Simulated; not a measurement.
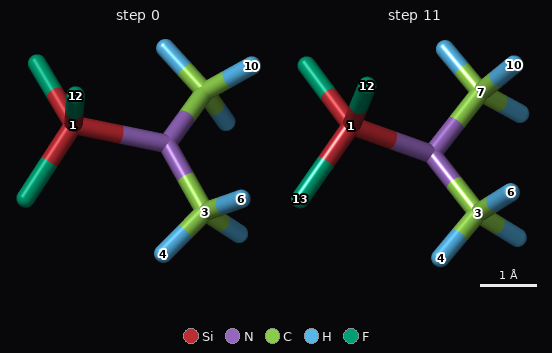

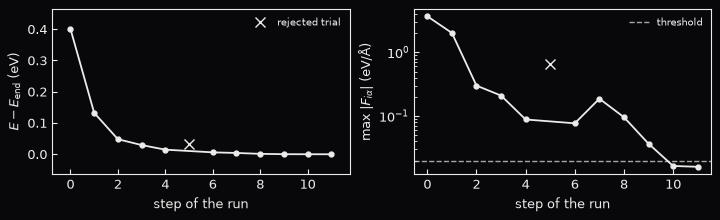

First and last geometry of a relaxation of C2H6F3NSi, with the history of the run. A stick model, seen at a tilt.

The run prepares the start of a later molecular dynamics calculation, from a guessed geometry.

The calculation used RKS BLYP-D4/STO-3G. Settings: no spin polarisation; force threshold 0.02 eV/Å; at most 40 steps.

Did the run converge, and what did it change?

Answer. It converged. After 10 accepted moves (11 points after the start) the energy has fallen by 0.401 eV. The largest force component goes from 3.7 to 0.016 eV/Å. The line search rejected the trial step at point 5 of the run, counted from 0. The N atom moves most after the best rigid fit: 0.45 Å. Largest moves by element: N 0.45 Å, H 0.39 Å, F 0.34 Å, C 0.12 Å, Si 0.04 Å. Near-neighbour distances that change, for instance: F–Si 1.589 → 1.649 Å, C–N 1.470 → 1.515 Å, N–Si 1.820 → 1.788 Å, C–H 1.110 → 1.122 Å. Bond angles that change, for instance: C–N–C 120.0° → 110.6°, N–Si–F 109.5° → 115.4°, Si–N–C 120.0° → 115.1°.

```tsv
step	E − E(0), eV	largest force component, eV/Å	note
0	0.0000	3.6785	
1	-0.2688	2.0158	
2	-0.3531	0.3009	
3	-0.3719	0.2098	
4	-0.3866	0.0885	
5	-0.3684	0.6640	rejected
6	-0.3952	0.0771	
7	-0.3972	0.1874	
8	-0.4000	0.0959	
9	-0.4011	0.0369	
10	-0.4013	0.0165	
11	-0.4014	0.0160
```

Limits of the set-up: STO-3G is a minimal basis, so the numbers are rough.

The BLYP-D4/STO-3G relaxation behind this (13 atoms in its input) took 51 s of wall time on one thread of Arm Neoverse V1, with a peak memory of 0.14 GiB. The command was `dft run input.yaml --threads 1 --pin off --max-ram 2048MiB --backend cpu --events-out ev --progress --plain --runs-dir out`. The host was shared, and the program was a development build.
